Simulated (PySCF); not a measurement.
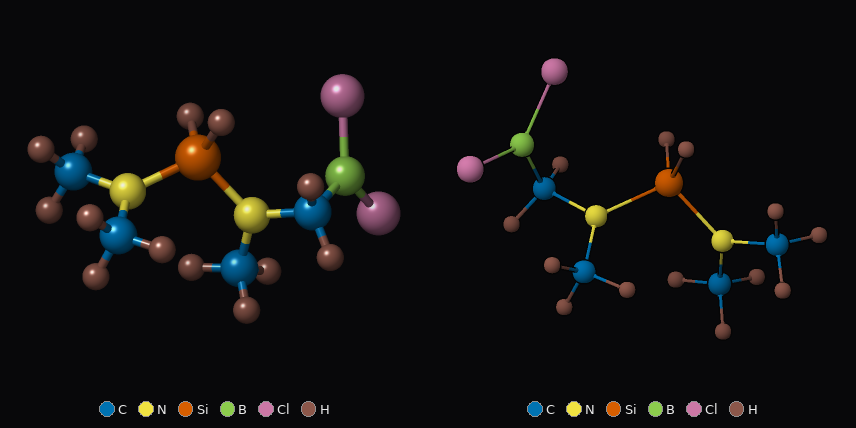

Two views of one molecule.

What does the picture show?

The molecule is C4H13BCl2N2Si. As SMILES it reads `CN(C)[SiH2]N(C)CB(Cl)Cl`. It has no ring. Among its groups: Si–H bond, Si–N bond. The point group is C1. Coordination: 4 C tetrahedral; 2 N trigonal planar; 1 Si tetrahedral; 1 B trigonal planar.

The parts below concern this one geometry. Atoms keep their numbers from picture to picture. The computed structure is the end point of a PBE0-D3(BJ)/def2-SVP optimisation. No frequency run is at hand to confirm it as a minimum.

### Geometry

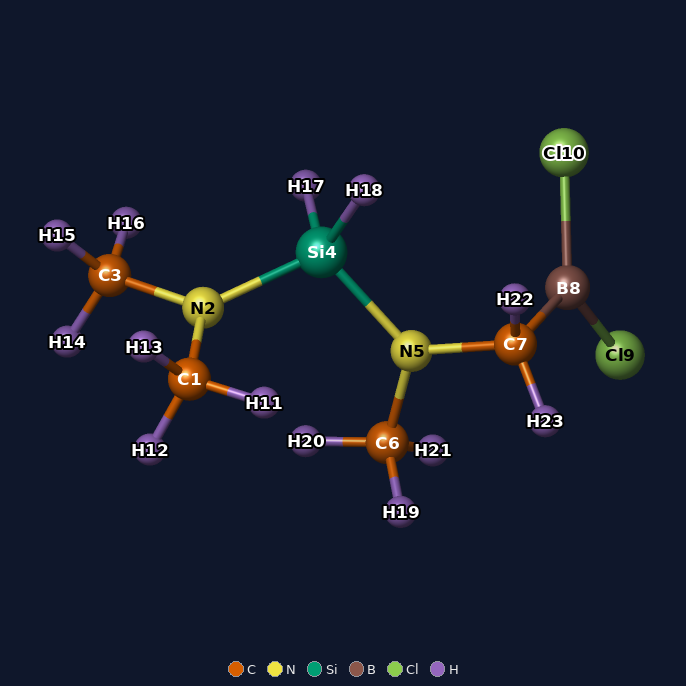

Numbered structure. No frequency run is at hand to confirm it as a minimum.

Give the bond lengths. Leave out bonds to hydrogen.

| bond | length (Å) | order |
| --- | --- | --- |
| C1–N2 | 1.441 | single |
| N2–C3 | 1.439 | single |
| N2–Si4 | 1.729 | single |
| Si4–N5 | 1.752 | single |
| N5–C6 | 1.446 | single |
| N5–C7 | 1.470 | single |
| C7–B8 | 1.561 | single |
| B8–Cl9 | 1.760 | single |
| B8–Cl10 | 1.762 | single |

### Quadrupole coupling

No frequency run is at hand to confirm it as a minimum. Electric field gradients from the ground-state density, PBE0/pcSseg-1 (PySCF 2.14.0), non-relativistic apart from any core potentials.

Give the largest field-gradient component, the quadrupole coupling constant and the asymmetry for 14N at N2 (Q = 20.44 mb), 14N at N5 (Q = 20.44 mb), 11B at B8 (Q = 40.59 mb), 35Cl at Cl9 (Q = −81.7 mb), 35Cl at Cl10 (Q = −81.7 mb).

| atom | V_zz (a.u.) | e²qQ/h (MHz) | η |
| --- | --- | --- | --- |
| N2 | −1.114 | −5.35 | 0.36 |
| N5 | −1.025 | −4.92 | 0.48 |
| B8 | 0.361 | 3.45 | 0.82 |
| Cl9 | 2.198 | −42.2 | 0.59 |
| Cl10 | 2.226 | −42.7 | 0.51 |

### Electronic properties

No frequency run is at hand to confirm it as a minimum. Level of theory: CAM-B3LYP/def2-SVPD, gas phase (PySCF 2.14.0). Excitations: vertical, linear response.

Predict the main results.

- dipole moment: 2.69 D
- HOMO energy (Kohn–Sham orbital): −7.78 eV
- LUMO energy (Kohn–Sham orbital): 0.12 eV
- HOMO–LUMO gap: 7.90 eV
- mean static polarisability: 132.9 bohr³
- lowest vertical singlet excitation: 4.69 eV
- its oscillator strength: 0.110

### NMR shielding

The questions are on isotropic NMR shieldings of the C atoms. No frequency run is at hand to confirm it as a minimum. Level of theory: GIAO PBE0/pcSseg-1 NMR shielding, non-relativistic, gas phase (PySCF 2.14.0).

Give the isotropic NMR shieldings of the C atoms atom by atom.

| atom | σ (ppm) |
| --- | --- |
| C1 | 147.4 |
| C3 | 144.5 |
| C6 | 149.8 |
| C7 | 136.7 |

Wall time of the runs with 23 atoms in the input: PBE0/pcSseg-1 NMR shielding, 68 s; TDDFT CAM-B3LYP/def2-SVPD, 7.9 min; PBE0-D3(BJ)/def2-SVP geometry optimisation, 10 min. They ran on one thread of Arm Neoverse V1. This isn't a like-for-like benchmark. The hosts were shared, so the times are rough.
